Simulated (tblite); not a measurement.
C4H6FO2Si: frequency calculation

- system: C4H6FO2Si, multiplicity 2
- method: GFN2-xTB harmonic vibrations, gas phase (tblite 0.8.0)

It belongs to a series of runs on one base structure; here: H removed from acyl C.

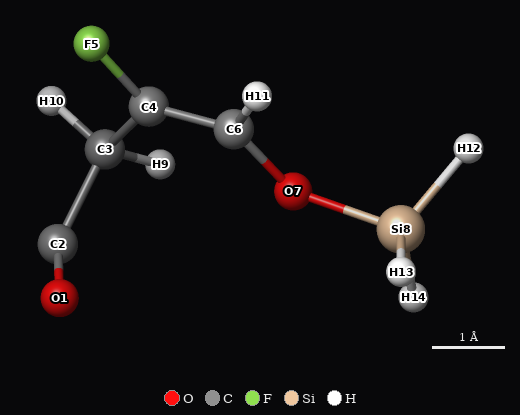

Figure 1. The structure as given in the input (ball-and-stick view, seen at a tilt; atoms are numbered from 1 in the order of the input). Bond lengths as drawn: C–C 1.33 to 1.50 Å, C–F 1.36 Å, C–H 1.08 to 1.09 Å, C–O 1.18 to 1.34 Å, H–Si 1.45 to 1.46 Å and O–Si 1.64 Å.

The input:
```
{"job": {"kind": "ir", "xc": "GFN2-xTB", "basis": "xTB"}, "charge": 0, "multiplicity": 2}
O      2.240548     1.264725     1.219908
C      2.438440     0.978796     0.088460
C      1.842177    -0.021762    -0.852526
C      0.998787    -1.023967    -0.139506
F      1.643747    -2.166697     0.203135
C     -0.260861    -0.859911     0.267805
O     -0.945292     0.253805    -0.032590
Si    -2.485893     0.696803     0.289632
H      1.235728     0.555534    -1.554122
H      2.648873    -0.513087    -1.399311
H     -0.762833    -1.635569     0.830360
H     -3.412129    -0.215896    -0.384594
H     -2.745055     0.658132     1.728110
H     -2.436917     2.028621    -0.286930
```

The first line tells a small driver script what to run in tblite; the rest is the geometry in Å.

Machine: 1 CPU thread, shared host.

Launch command:
```bash
OMP_NUM_THREADS=1 python <driver script> task.json out
```

Output:
```
mode    cm-1     km/mol
  1      21.0      2.07
  2      39.5      0.42
  3      98.1      0.52
  4     105.0      0.09
  5     139.6      1.66
  6     152.1      1.63
  7     224.6      3.36
  8     317.7      9.62
  9     380.1      5.73
 10     413.7      8.59
 11     446.4     21.83
 12     594.3     58.49
 13     619.9     31.89
 14     642.0     63.87
 15     736.7    203.19
 16     797.3    234.33
 17     798.5     33.83
 18     816.9     14.34
 19     825.5    303.00
 20     840.3    164.08
 21     881.3     26.28
 22     903.6      2.48
 23    1088.6     70.06
 24    1186.0     37.55
 25    1220.0    287.01
 26    1234.3    327.95
 27    1296.0     60.21
 28    1372.4     27.02
 29    1690.4      8.26
 30    1904.8    427.70
 31    2242.5    361.32
 32    2279.0    208.10
 33    2366.9    225.35
 34    2975.0      0.42
 35    2989.4      1.12
 36    3052.6     24.23
```

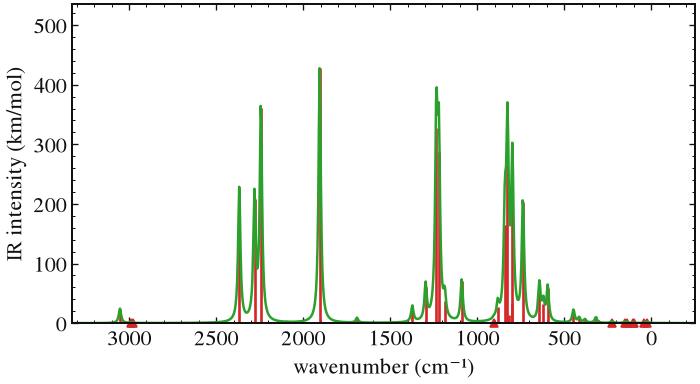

Figure 2. Harmonic infrared spectrum, unscaled: sticks (degenerate modes added up, dark ones marked on the axis) with a Lorentzian envelope of 16 cm⁻¹ full width, scaled to the tallest stick. 36 modes from 21 to 3053 cm⁻¹, none imaginary. The strongest line is at 1905 cm⁻¹ (428 km/mol).

Key numbers:

- outcome: converged
- total energy: −711.8456 eV
- zero-point energy: 53.8840 kcal/mol
- peak memory: 0.18 GiB

Timing: the GFN2-xTB harmonic vibrations run behind this (14 atoms in its input) needed 0.35 s (wall time) on one thread of Arm Neoverse V2. The machine was shared with other jobs, which can slow a run.
